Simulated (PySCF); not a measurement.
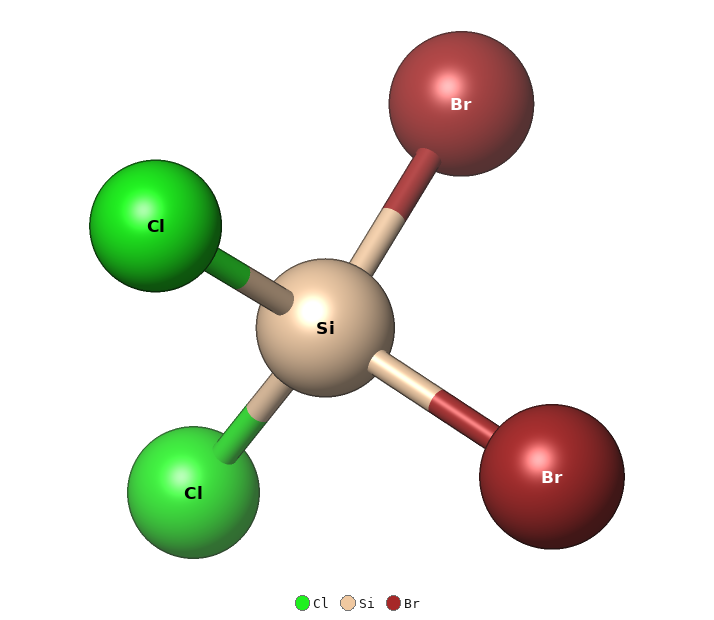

The geometry was computed by an optimisation with GFN2-xTB. No frequency run is at hand to confirm it as a minimum. Method: B3LYP/def2-SVPD, gas phase (PySCF 2.14.0). Excitations: vertical, linear response.

What does the calculation give?

The species is SiBr2Cl2 (`Cl[Si](Cl)(Br)Br`).
- dipole moment: 0.19 D
- HOMO energy (Kohn–Sham orbital): −8.40 eV
- LUMO energy (Kohn–Sham orbital): −1.65 eV
- HOMO–LUMO gap: 6.75 eV
- mean static polarisability: 92.9 bohr³
- lowest vertical singlet excitation: 5.74 eV
- its oscillator strength: 0.006
- brightest of the 8 lowest singlets: 7.18 eV
- its oscillator strength: 0.03

The geometry is semi-empirical. Around Br, Si such bond lengths and angles can be off by a tenth of an ångström or more and by several degrees, and values that hang on the shape move with them.

The TDDFT B3LYP/def2-SVPD run behind this (5 atoms in its input) took 20 s on one thread (processor not recorded).
